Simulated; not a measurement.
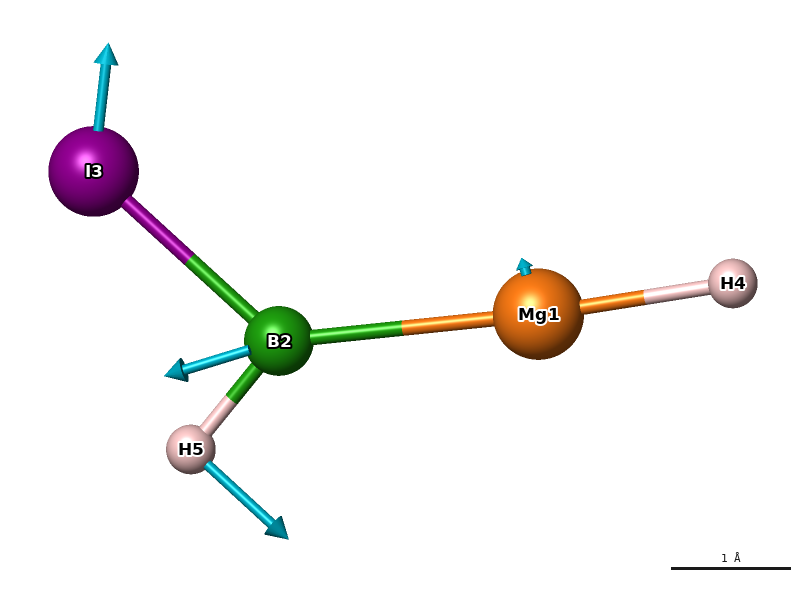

Arrows show the forces on the atoms, 0.9 Å of arrow for 1 eV/Å; forces under a tenth of the largest aren't drawn. Level of theory: r2SCAN-D4/def2-TZVPP.

On which atom is the force largest, and how large is it?

Answer. On H5: 1.06 eV/Å.

List the force components in the frame of the picture (x right, y up, z towards the viewer), in eV/Å.

| atom | Fx | Fy | Fz |
| --- | --- | --- | --- |
| Mg1 | −0.05 | 0.16 | −0.01 |
| B2 | −0.81 | −0.25 | −0.19 |
| I3 | 0.10 | 0.83 | 0.04 |
| H4 | −0.01 | −0.04 | 0.00 |
| H5 | 0.77 | −0.71 | 0.16 |

The run behind this (5 atoms in its input) took 3.8 s of wall time on 2 threads (processor not recorded). The program was a development build.
